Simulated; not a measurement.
## Pb(100) / 2 layers MgS / Pb(100) under bias

Wanted: I(V), the biased transmission and the potential profile of Pb(100) / 2 layers MgS / Pb(100).

Calculated with an electronic-structure code; plane-wave DFT, PBE+D3(BJ), PAW files; relaxation of a short slab with its lowest layers held; PAW set soft_1, in the first sound run; inputs show where later runs differ.

## 1. The structure

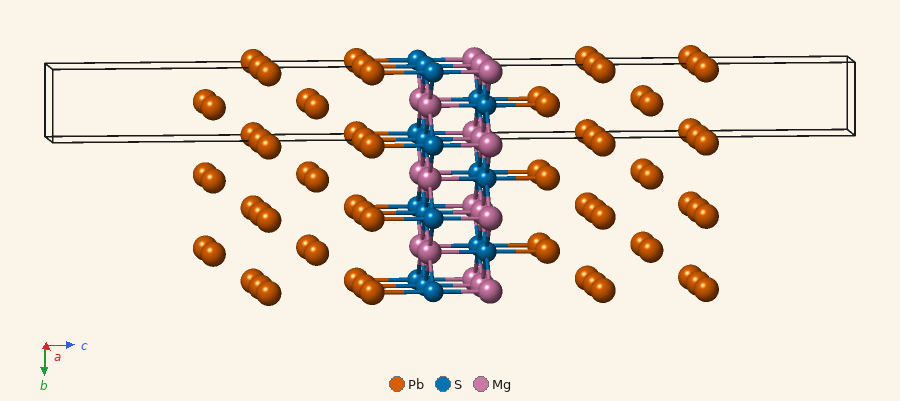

The cell as given, from the side, with the c axis across the page (lead orange, sulfur blue, magnesium pink). 2×3×1 cells are drawn. Some periodic images of atoms are drawn too.

The cell holds 12 atoms: 8 Pb, 2 S and 2 Mg. Its edges and angles: a = 3.501 Å, b = 3.501 Å, c = 38.444 Å, α = 90.0°, β = 90.0°, γ = 90.0°. It derives from MgS and Pb. Vacuum lies along c.

## 2. Relaxing the junction's middle

The distances at the junction aren't known in advance. A short slab of four layers a side finds them cheaply; its lowest layers are held. D3(BJ) dispersion is added in case the barrier binds weakly; it also acts between the metal's atoms, where it tends to overbind.

File input.yaml:

```yaml
crystal:
  lattice:
    - [3.5007442523, 0.0, 0.0]
    - [0.0, 3.5007442523, 0.0]
    - [0.0, 0.0, 38.4440160306]
  atoms:
    - { symbol: Pb, position: [0.5, 0.5, 0.1560711034] }
    - { symbol: Pb, position: [0.0, 0.0, 0.2204608383] }
    - { symbol: Pb, position: [0.5, 0.5, 0.2848505731] }
    - { symbol: Pb, position: [0.0, 0.0, 0.349240308] }
    - { symbol: S, position: [0.0, 0.0, 0.4254647099] }
    - { symbol: Mg, position: [0.5, 0.5, 0.4254647099] }
    - { symbol: S, position: [0.5, 0.5, 0.4964997385] }
    - { symbol: Mg, position: [0.0, 0.0, 0.4964997385] }
    - { symbol: Pb, position: [0.5, 0.5, 0.5727241403] }
    - { symbol: Pb, position: [0.0, 0.0, 0.6371138752] }
    - { symbol: Pb, position: [0.5, 0.5, 0.7015036101] }
    - { symbol: Pb, position: [0.0, 0.0, 0.7658933449] }
kpoints:
  mp_grid: { grid: [7, 7, 1] }
hamiltonian:
  xc: pbe
  dispersion: d3bj
  pseudopotentials: { kind: paw, paw: { folder: soft_1 } }
scf:
  occupations: { method: fermi_dirac, width: 0.1 }
relax:
  f_tol: 0.03
  max_steps: 80
  constraints: [{ sites: [0, 1] }]
output:
  write_potential: true
  write_density: true
  volumetric_format: npy
```

On the command line:

```sh
$ dft run input.yaml --threads 4 --pin off --max-ram 15360MiB --backend cpu --events-out ev --progress --plain --runs-dir out
```

Numbers of over 12 decimals in the logs are rounded to 6 here.

What it wrote:

```text
Warning: crystal.symmetry: narrowed to the stabiliser of the relax constraints — unitary ops 16 → 8; lowered at sites 0, 1, 10, 11 (the operations that carried what is held of a site onto what its image site leaves free; the constrained walk keeps no symmetry that its constraints do not admit)
Engine: dft, aarch64-unknown-linux-gnu
Pseudopotentials: kind: paw
Pseudopotential: Pb, paw, valence charge 14, recommended cutoff 420 eV (normal), soft_1/Pb.paw
Pseudopotential: S, paw, valence charge 6, recommended cutoff 420 eV (normal), soft_1/S.paw
Pseudopotential: Mg, paw, valence charge 10, recommended cutoff 420 eV (normal), soft_1/Mg.paw
Functional definition: PBE
  parameter kappa = 0.804
  parameter beta = 0.066725
  exchange = pbe_x(kappa = kappa, mu = beta*pi^2/3)
  correlation = pbe_c(beta = beta)
Crystal: 12 atoms, lattice volume = 471.140 Å³
Basis set: ecut = 420 eV, 9205 PW (Γ), exchange–correlation on 48×48×540 points (8 copies of the dense FFT grid, shifted against one another)
Bands: 87, of which v1, the nominal top of the filled ones, is band 72 counted from 1 (71 counted from 0)
Symmetry: 8 space group operations
k-points: 10 of 49
Non-local potential: Pb, projectors of the file, l = 0: 2, l = 1: 2, l = 2: 2, l = 3: 1
Non-local potential: S, projectors of the file, l = 0: 2, l = 1: 2, l = 2: 1
Non-local potential: Mg, projectors of the file, l = 0: 3, l = 1: 2, l = 2: 1
PAW form: soft (Blöchl's): semilocal exchange-correlation on the pseudo side does not see the compensation charge
PAW one-centre angular grid: Pb, 590 points (default); XC on 64 Gauss nodes
PAW one-centre angular grid: S, 110 points (default); XC on 64 Gauss nodes
PAW one-centre angular grid: Mg, 110 points (default); XC on 64 Gauss nodes
Initial density: superposition of atomic densities (neutral atoms: chi_scale 0, normalization atom)
Initial wavefunctions: pseudopotential atomic-orbital guess
Functional: x = pbe(κ = 0.804, μ = 0.219515), c = pbe(β = 0.066725)
iter 1 solved again at ethr=2.85e-3 eV; its pass at ethr=3.10e-3 eV (dr2=4.10e0 eV) is discarded
SCF iter   1: F=—  HF=-100931.537961 eV  |F-HF|=—  |Δ(HF+E_count)|=         —  Δρ=1.88e-2  dr2=4.17e0  ethr=2.85e-3  ⟨swp⟩=1.4  Hψ=5741  notcnv=0  defer=1
preconditioner: auto → LDOS  [metal: Δε(μ)=0.020 eV  Ē_g=15.115 eV  σ=0.100 eV  W_gap=0.05  n_scr=94 (ndim 8)  ℏωp=19.4 eV  f_vac=0.295  D(μ)=4.54/eV (n_scr^D=16)  β→1.0]
SCF iter   2: F=—  HF=-100930.825296 eV  |F-HF|=—  |Δ(HF+E_count)|=   7.13e-1  Δρ=1.31e-2  dr2=1.69e0  ethr=2.85e-3  ⟨swp⟩=4.3  Hψ=1956  notcnv=0  defer=15
SCF iter   3: F=—  HF=-100930.431744 eV  |F-HF|=—  |Δ(HF+E_count)|=   3.94e-1  Δρ=1.82e-3  dr2=3.50e-2  ethr=1.17e-3  ⟨swp⟩=2.9  Hψ=1471  notcnv=0  defer=13
SCF iter   4: F=—  HF=-100930.433714 eV  |F-HF|=—  |Δ(HF+E_count)|=   1.97e-3  Δρ=8.94e-4  dr2=1.38e-2  ethr=2.43e-5  ⟨swp⟩=3.0  Hψ=1225  notcnv=0  defer=13
SCF iter   5: F=—  HF=-100930.431036 eV  |F-HF|=—  |Δ(HF+E_count)|=   2.68e-3  Δρ=1.96e-4  dr2=7.87e-4  ethr=9.59e-6  ⟨swp⟩=2.1  Hψ=1167  notcnv=0  defer=13
SCF iter   6: F=—  HF=-100930.431119 eV  |F-HF|=—  |Δ(HF+E_count)|=   8.28e-5  Δρ=8.85e-5  dr2=4.90e-5  ethr=5.46e-7  ⟨swp⟩=2.6  Hψ=1534  notcnv=0  defer=13
SCF iter   7: F=-100930.431103 eV  HF=-100930.431104 eV  |F-HF|=9.99e-7  |Δ(HF+E_count)|=   1.47e-5  Δρ=1.87e-5  dr2=3.22e-6  ethr=1.56e-8  ⟨swp⟩=12.5  Hψ=9107  notcnv=0
SCF 1 converged in 7 iterations: F = -100930.431103 eV  dr2 = 3.22e-6
  greatest PAW one-centre occupation: 1.000 electrons in one spin orbital (limit 2), on the Mg atom at site 7 (counted from 0), in its partial waves of l = 0
relax step   1: F+E_penalty+E_count = -100930.43110323 eV  Δ(F+E_penalty+E_count) = +0.000e0 eV  max|allowed force component| = 6.435e-1 eV/Å  Δτ_max = 0.0000 Å  (7 SCF iters, dr2 threshold 2.25e-5 eV, accepted)
Initial density: handed on by an earlier stage of this run
Initial wavefunctions: those handed on with the density
iter 1 solved again at ethr=9.87e-5 eV; its pass at ethr=3.10e-3 eV (dr2=1.42e-1 eV) is discarded
SCF iter   1: F=—  HF=-100930.609753 eV  |F-HF|=—  |Δ(HF+E_count)|=         —  Δρ=2.69e-3  dr2=1.41e-1  ethr=9.87e-5  ⟨swp⟩=1.4  Hψ=3523  notcnv=0  defer=6
preconditioner: auto → LDOS  [metal: Δε(μ)=0.070 eV  Ē_g=15.154 eV  σ=0.100 eV  W_gap=0.17  n_scr=94 (ndim 8)  ℏωp=19.4 eV  f_vac=0.295  D(μ)=4.32/eV (n_scr^D=14)  β→1.0]
SCF iter   2: F=—  HF=-100930.616852 eV  |F-HF|=—  |Δ(HF+E_count)|=   7.10e-3  Δρ=2.75e-3  dr2=1.25e-1  ethr=9.82e-5  ⟨swp⟩=3.0  Hψ=1676  notcnv=0  defer=6
SCF iter   3: F=—  HF=-100930.585411 eV  |F-HF|=—  |Δ(HF+E_count)|=   3.14e-2  Δρ=3.96e-4  dr2=2.25e-3  ethr=8.69e-5  ⟨swp⟩=2.2  Hψ=1207  notcnv=0  defer=15
SCF iter   4: F=—  HF=-100930.585792 eV  |F-HF|=—  |Δ(HF+E_count)|=   3.82e-4  Δρ=1.59e-4  dr2=2.15e-4  ethr=1.56e-6  ⟨swp⟩=2.5  Hψ=1577  notcnv=0  defer=15
SCF iter   5: F=—  HF=-100930.585769 eV  |F-HF|=—  |Δ(HF+E_count)|=   2.33e-5  Δρ=5.08e-5  dr2=5.59e-5  ethr=1.50e-7  ⟨swp⟩=2.0  Hψ=1482  notcnv=0  defer=15
SCF iter   6: F=-100930.585767 eV  HF=-100930.585770 eV  |F-HF|=3.67e-6  |Δ(HF+E_count)|=   1.46e-6  Δρ=1.83e-5  dr2=5.47e-6  ethr=1.80e-8  ⟨swp⟩=12.1  Hψ=8917  notcnv=0
SCF 2 converged in 6 iterations: F = -100930.585767 eV  dr2 = 5.47e-6
relax step   2: F+E_penalty+E_count = -100930.58576677 eV  Δ(F+E_penalty+E_count) = -1.547e-1 eV  max|allowed force component| = 1.874e-1 eV/Å  Δτ_max = 0.1942 Å  (6 SCF iters, dr2 threshold 2.59e-5 eV, accepted)
SCF iter   1: F=—  HF=-100930.646355 eV  |F-HF|=—  |Δ(HF+E_count)|=         —  Δρ=2.40e-3  dr2=8.63e-2  ethr=1.03e-3  ⟨swp⟩=6.4  Hψ=2728  notcnv=0  defer=10
preconditioner: auto → LDOS  [metal: Δε(μ)=0.096 eV  Ē_g=15.164 eV  σ=0.100 eV  W_gap=0.23  n_scr=94 (ndim 8)  ℏωp=19.4 eV  f_vac=0.291  D(μ)=4.32/eV (n_scr^D=14)  β→1.0]
SCF iter   2: F=—  HF=-100930.648183 eV  |F-HF|=—  |Δ(HF+E_count)|=   1.83e-3  Δρ=1.34e-3  dr2=3.61e-2  ethr=6.00e-5  ⟨swp⟩=2.2  Hψ=1686  notcnv=0  defer=15
SCF iter   3: F=—  HF=-100930.643153 eV  |F-HF|=—  |Δ(HF+E_count)|=   5.03e-3  Δρ=4.18e-4  dr2=2.28e-3  ethr=2.51e-5  ⟨swp⟩=2.0  Hψ=1399  notcnv=0  defer=15
SCF iter   4: F=—  HF=-100930.642827 eV  |F-HF|=—  |Δ(HF+E_count)|=   3.25e-4  Δρ=9.73e-5  dr2=8.61e-5  ethr=1.58e-6  ⟨swp⟩=2.2  Hψ=1296  notcnv=0  defer=15
SCF iter   5: F=—  HF=-100930.643121 eV  |F-HF|=—  |Δ(HF+E_count)|=   2.94e-4  Δρ=3.32e-5  dr2=1.13e-5  ethr=5.98e-8  ⟨swp⟩=2.5  Hψ=1507  notcnv=0  defer=13
SCF iter   6: F=-100930.643123 eV  HF=-100930.643123 eV  |F-HF|=3.17e-8  |Δ(HF+E_count)|=   1.63e-6  Δρ=7.11e-6  dr2=4.60e-7  ethr=1.52e-9  ⟨swp⟩=12.0  Hψ=8557  notcnv=0
SCF 3 converged in 6 iterations: F = -100930.643123 eV  dr2 = 4.60e-7
relax step   3: F+E_penalty+E_count = -100930.64312265 eV  Δ(F+E_penalty+E_count) = -5.736e-2 eV  max|allowed force component| = 1.163e-1 eV/Å  Δτ_max = 0.1942 Å  (6 SCF iters, dr2 threshold 2.20e-6 eV, accepted)
[...]
relax step   4: F+E_penalty+E_count = -100930.68040989 eV  Δ(F+E_penalty+E_count) = -3.729e-2 eV  max|allowed force component| = 6.997e-2 eV/Å  Δτ_max = 0.1936 Å  (7 SCF iters, dr2 threshold 1.15e-6 eV, accepted)
[...]
relax step   5: F+E_penalty+E_count = -100930.70616896 eV  Δ(F+E_penalty+E_count) = -2.576e-2 eV  max|allowed force component| = 5.054e-2 eV/Å  Δτ_max = 0.1938 Å  (6 SCF iters, dr2 threshold 1.77e-6 eV, accepted)
[...]
relax step   6: F+E_penalty+E_count = -100930.72393412 eV  Δ(F+E_penalty+E_count) = -1.777e-2 eV  max|allowed force component| = 2.845e-2 eV/Å  Δτ_max = 0.1909 Å  (7 SCF iters, dr2 threshold 9.24e-7 eV, accepted)
[...]
relax step   7: F+E_penalty+E_count = -100930.72393421 eV  Δ(F+E_penalty+E_count) = -8.711e-8 eV  max|allowed force component| = 2.845e-2 eV/Å  Δτ_max = 0.0000 Å  (3 SCF iters, accepted)
[...]
relax step   8: F+E_penalty+E_count = -100930.73502205 eV  Δ(F+E_penalty+E_count) = -1.109e-2 eV  max|allowed force component| = 1.717e-2 eV/Å  Δτ_max = 0.1912 Å  (8 SCF iters, accepted)
[...]
relax step   9: F+E_penalty+E_count = -100930.73915738 eV  Δ(F+E_penalty+E_count) = -4.135e-3 eV  max|allowed force component| = 9.843e-3 eV/Å  Δτ_max = 0.1949 Å  (8 SCF iters, accepted)
SCF iter   1: F=—  HF=-100930.738966 eV  |F-HF|=—  |Δ(HF+E_count)|=         —  Δρ=5.95e-4  dr2=2.86e-3  ethr=2.20e-5  ⟨swp⟩=4.2  Hψ=2249  notcnv=0  defer=22
preconditioner: auto → LDOS  [insulator: Δε(μ)=0.240 eV  Ē_g=15.118 eV  σ=0.100 eV  W_gap=0.54  n_scr=94 (ndim 8)  ℏωp=19.4 eV  f_vac=0.266  D(μ)=3.89/eV (n_scr^D=14)  ε∞_Penn≈2.6  β→1.0]
SCF iter   2: F=—  HF=-100930.739276 eV  |F-HF|=—  |Δ(HF+E_count)|=   3.10e-4  Δρ=3.48e-4  dr2=2.91e-3  ethr=1.98e-6  ⟨swp⟩=2.9  Hψ=1585  notcnv=0  defer=22
SCF iter   3: F=—  HF=-100930.738861 eV  |F-HF|=—  |Δ(HF+E_count)|=   4.14e-4  Δρ=9.64e-5  dr2=2.64e-4  ethr=1.98e-6  ⟨swp⟩=2.3  Hψ=1088  notcnv=0  defer=22
SCF iter   4: F=—  HF=-100930.738844 eV  |F-HF|=—  |Δ(HF+E_count)|=   1.79e-5  Δρ=3.82e-5  dr2=1.47e-5  ethr=1.83e-7  ⟨swp⟩=2.0  Hψ=1022  notcnv=0  defer=22
SCF iter   5: F=—  HF=-100930.739110 eV  |F-HF|=—  |Δ(HF+E_count)|=   2.66e-4  Δρ=6.98e-6  dr2=5.48e-7  ethr=1.02e-8  ⟨swp⟩=2.4  Hψ=1429  notcnv=0  defer=22
SCF iter   6: F=-100930.739110 eV  HF=-100930.739110 eV  |F-HF|=2.06e-8  |Δ(HF+E_count)|=   7.06e-8  Δρ=2.38e-6  dr2=6.65e-8  ethr=6.94e-11  ⟨swp⟩=10.9  Hψ=6985  notcnv=0
SCF 10 converged in 6 iterations: F = -100930.739110 eV  dr2 = 6.65e-8
relax step  10: F+E_penalty+E_count = -100930.73911006 eV  Δ(F+E_penalty+E_count) = +4.731e-5 eV  max|allowed force component| = 2.745e-2 eV/Å  Δτ_max = 0.0378 Å  (6 SCF iters, accepted)
NSCF: frozen V_eff on 10 k-points
the band table was solved once a step of the walk had ended and its energy, with any forces and stress, was formed, with the checks that follow a solve (4486 applications of the Hamiltonian). They found nothing against the state; the energy, forces and stress were not computed again (output.eigenvalues in the input reference)
WARN: The output density's exchange-correlation potential varies sharply where the density is thin. Do not read a vacuum level from v_tot or v_xc, or from such a field of the output density. On a cell that repeats whose density bears no net charge and no dipole along the vacuum's axis use v_es (v_loc + v_h of the components); under efield.dipole_correction with no amplitude use v_es + v_field, which holds any externa [...]
SCF converged after 6 iterations
Free energy (F): -100930.739110 eV
Harris-Foulkes:  -100930.739110 eV  (|F-HF|=2.06e-8)
Internal energy: -100930.605844 eV  (E = F + TS)
E sigma→0 (E₀):  -100930.672477 eV
Entropy (-TS):   -0.133266 eV (-11.106 meV/atom)
Fermi energy:    5.888192 eV
--- Per-component energies (eV) ---
  E_band       = -1621.446218
  E_kinetic    = 2699.447461
  E_local      = -88031.766504  (includes V_loc(G=0)·N_el)
  E_nonlocal   = 2899.442870
  E_hartree    = 42206.662484
  E_xc         = -1878.551423
  E_vxc        = -1339.123499  (∫ρ·V_xc dr)
  E_paw        = -84963.845895  (= ΣΔE_a)
  E_vpaw       = -2262.800289  (= ΣTr[D̂ρ^β])
  E_aug_tail   = -0.000336  (compensation charges beyond the density's cutoff)
  E_ewald      = 26141.989490
  E_disp       = -3.983990  (pairwise vdW)
  E_smearing   = -0.133266  (= −TS)
  E_closure    = -0.000000  (closes the sum)
  Σ components = -100930.739110   (vs F -100930.739110, Δ=0.00e0)
--- Forces (eV/Å), atoms counted from 1 ---
  atom   1  Pb     0.00000000     0.00000000     0.08557270
  atom   2  Pb    -0.00000000     0.00000000    -0.08029919
  atom   3  Pb    -0.00000000     0.00000000    -0.00529896
  atom   4  Pb    -0.00000000     0.00000000    -0.00207637
  atom   5  S      0.00000000    -0.00000000     0.00217426
  atom   6  Mg    -0.00000000    -0.00000000    -0.00147587
  atom   7  S      0.00000000    -0.00000000     0.00251217
  atom   8  Mg     0.00000000     0.00000000     0.00210341
  atom   9  Pb     0.00000000     0.00000000     0.00047172
  atom  10  Pb    -0.00000000     0.00000000    -0.01551609
  atom  11  Pb     0.00000000     0.00000000     0.02745039
  atom  12  Pb    -0.00000000    -0.00000000    -0.01574657
  max |Σ_I F_I| component: 1.28e-4 eV/Å
--- Band table (eV; the first three rows and the last of 10) ---
  k-point 0: bands = [... 68 lower, 7.2295, 7.7902, 7.9022, 8.2838, 8.2838, 8.3187, 8.3187, 8.3732, ... 11 higher]
  k-point 1: bands = [... 68 lower, 6.3498, 6.3955, 6.8084, 6.8729, 7.9918, 8.0042, 8.3403, 8.3948, ... 11 higher]
  k-point 2: bands = [... 68 lower, 4.7831, 4.8177, 5.1472, 5.1761, 6.8491, 6.9461, 7.0940, 7.1612, ... 11 higher]
  k-point 9: bands = [... 68 lower, 4.0045, 4.0370, 4.0790, 4.1039, 4.9314, 4.9453, 5.6574, 5.6868, ... 11 higher]
--- Relaxed structure (10 steps of the walk, 10 accepted, 0 SCFs on fresh bases) ---
  F+E_penalty+E_count = -100930.73911006 eV   max|allowed force component| = 2.745e-2 eV/Å
  atoms:
    - { symbol: Pb, position: [0.5, 0.5, 0.156071] }
    - { symbol: Pb, position: [0.0, 0.0, 0.220461] }
    - { symbol: Pb, position: [0.5, 0.5, 0.288525] }
    - { symbol: Pb, position: [6.495183362453853e-18, 0.0, 0.352285] }
    - { symbol: S, position: [3.439972590697034e-17, 0, 0.441587] }
    - { symbol: Mg, position: [0.5, 0.5, 0.448074] }
    - { symbol: S, position: [0.5, 0.5, 0.515150] }
    - { symbol: Mg, position: [2.6003587270564978e-17, 0.0, 0.508687] }
    - { symbol: Pb, position: [0.5, 0.5, 0.604694] }
    - { symbol: Pb, position: [6.695573221443936e-17, 0.0, 0.668495] }
    - { symbol: Pb, position: [0.5, 0.5, 0.736348] }
    - { symbol: Pb, position: [7.149151695891212e-17, 0.0, 0.799401] }
```

Wall time 1.9 min (4 threads of Arm Neoverse V1, shared host); peak memory 1.2 GiB.

The steps of the relaxation:

| step | energy less that of the first step (eV) | largest force component (eV/Å) |
| --- | --- | --- |
| 1 | 0.0000 | 0.6435 |
| 2 | -0.1547 | 0.1874 |
| 3 | -0.2120 | 0.1163 |
| 4 | -0.2493 | 0.0700 |
| 5 | -0.2751 | 0.0505 |
| 6 | -0.2928 | 0.0285 |
| 7 | -0.2928 | 0.0284 |
| 8 | -0.3039 | 0.0172 |
| 9 | -0.3081 | 0.0098 |
| 10 | -0.3080 | 0.0274 |

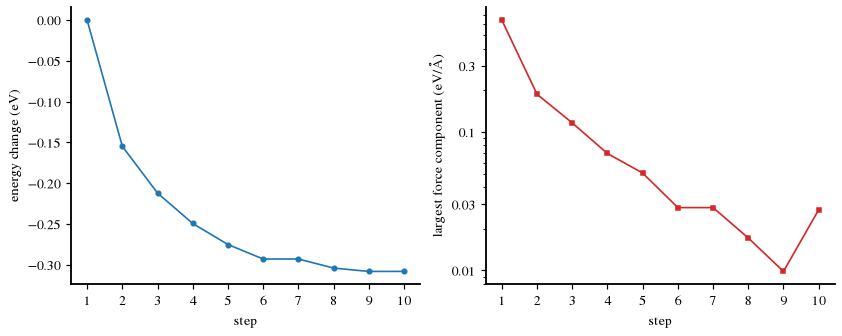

Energy and largest force along the relaxation.

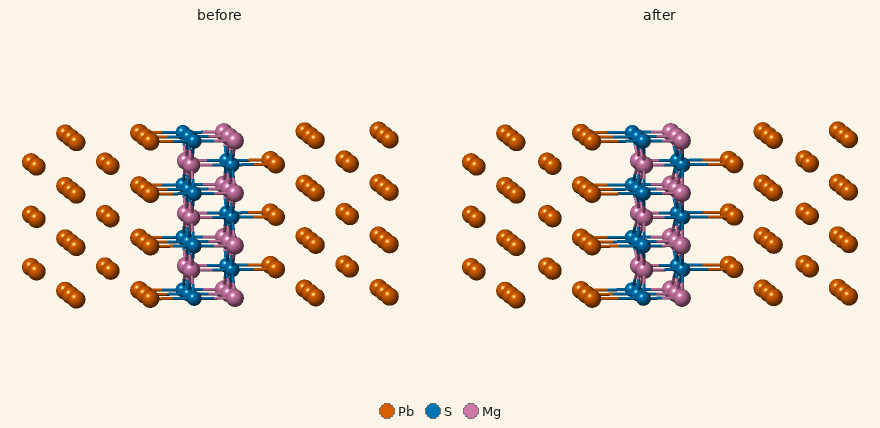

Before and after, at one scale.

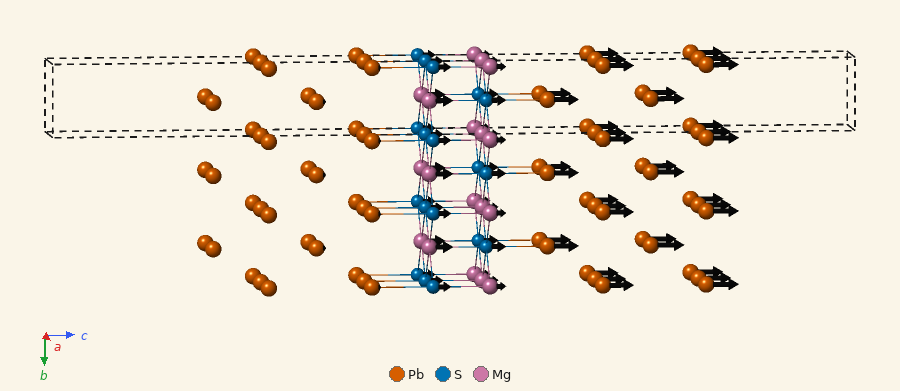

Displacements in the relaxation, scaled; the longest in the cell stands for 1.34 Å. 2×3×1 cells are drawn. Some periodic images of atoms are drawn too.

The atoms that moved most (Å):

| atom | dx | dy | dz | length |
| --- | --- | --- | --- | --- |
| Pb11 | 0.000 | 0.000 | 1.340 | 1.340 |
| Pb12 | 0.000 | 0.000 | 1.288 | 1.288 |
| Pb9 | 0.000 | 0.000 | 1.229 | 1.229 |
| Pb10 | 0.000 | 0.000 | 1.206 | 1.206 |
| Mg6 | 0.000 | 0.000 | 0.869 | 0.869 |
| S7 | 0.000 | 0.000 | 0.717 | 0.717 |
| S5 | 0.000 | 0.000 | 0.620 | 0.620 |
| Mg8 | 0.000 | 0.000 | 0.469 | 0.469 |

This step gave:

```yaml
free_energy: -100930.7391 eV
energy_at_zero_smearing: -100930.6725 eV
fermi_energy: 5.888 eV
```

The largest force component on a free atom ends at 0.027 eV/Å, under the tolerance of 0.03, after 10 steps.

(Continued in part 2 of 2.)

[Logs are printed without paths, hosts, clocks, repeated set-up lines and the standing remarks that a program may print on its own settings, such as how far it seeks lower states.]

[Hosts, paths, dates, database ids (printed as entryN), source tags and the programs' standing remarks are cut or masked in the printed files.]
